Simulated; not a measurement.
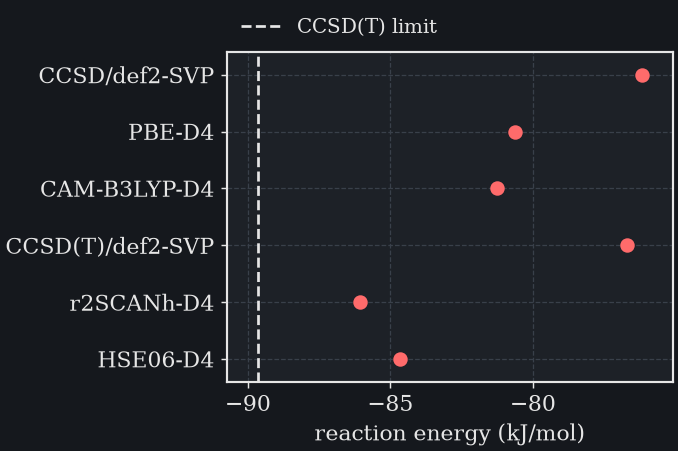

Electronic reaction energy of BSiNH₆ (B[SiH2]N) + H₂Te ([TeH2]) → SiNH₅Te (N[SiH2][TeH]) + BH₃ (B) (SMILES in brackets) at several levels (functionals in def2-TZVPP unless a basis is named), isolated molecules at PBE0-D4 triple-zeta geometries, minima by their frequencies, no zero-point or thermal terms. The line is frozen-core CCSD(T) at the basis limit (MP2 extrapolated from triple and quadruple zeta, plus CCSD(T) less MP2 in a smaller set). The distance of CCSD/def2-SVP and CCSD(T)/def2-SVP to the limit includes basis error. Core potentials past Kr. The limit lies 7.2 kJ/mol from CCSD(T)/def2-TZVPP, so the line itself is uncertain by a part of that.

Q: What range do the values span, the line included?

A: From −89.7 kJ/mol (CCSD(T) limit) to −76.2 kJ/mol (CCSD/def2-SVP).

Q: Give the values.

A:
```
           level  kJ/mol  less CCSD(T) limit
   CCSD/def2-SVP   −76.2                13.5
          PBE-D4   −80.6                 9.0
    CAM-B3LYP-D4   −81.2                 8.4
CCSD(T)/def2-SVP   −76.7                12.9
      r2SCANh-D4   −86.0                 3.6
        HSE06-D4   −84.7                 5.0
   CCSD(T) limit   −89.7                 0.0
```

Caveats: outer-core shells are correlated without core-valence functions, which makes the correlated values less sure; spin-orbit coupling is left out, and with Te it can shift these values.
